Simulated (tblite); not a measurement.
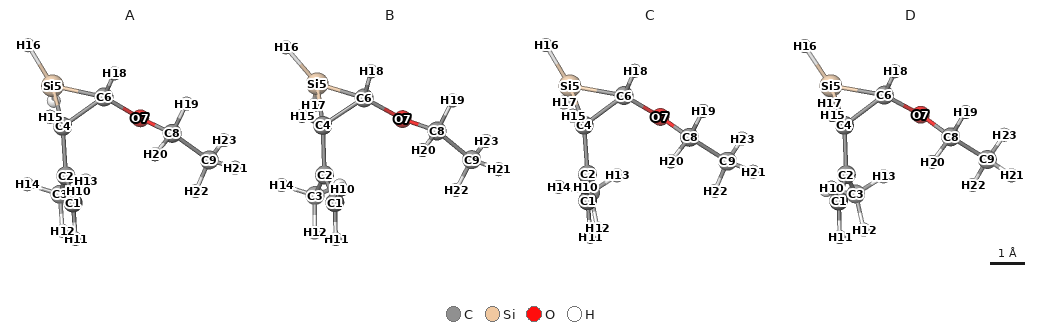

4 geometries from one relaxation of C₇H₁₄OSi, in shuffled order. A ball-and-stick model, seen face on.

Level of theory: tblite, GFN2-xTB geometry optimisation, gas phase. 

Question: Order the frames from highest to lowest energy.

Answer: B, A, C, D. They are steps 0, 33, 54, 114, at +0.546 eV, +0.096 eV, +0.036 eV relative to the last. The largest move after the best rigid fit is that of H10, 0.93 Å. By element the largest moves are H 0.93 Å, C 0.64 Å, Si 0.20 Å, O 0.19 Å. Among the contacts that change: C4–C6 1.495 → 1.561 Å, C6–O7 1.450 → 1.393 Å, C4–Si5 1.854 → 1.902 Å, Si5–C6 1.847 → 1.884 Å. Bond angles that change, for instance: Si5–C6–H18 112.4° → 120.7°, C4–Si5–H17 112.2° → 119.6°, C4–Si5–H16 109.7° → 116.8°. Among other motions, torsion angles change about C2–C4 by about 35°. After 114 geometry steps the energy has fallen by 0.546 eV. Cost: 3.2 s on 1 thread of Intel(R) Xeon(R) Processor @ 2.50GHz, with other jobs on the host.
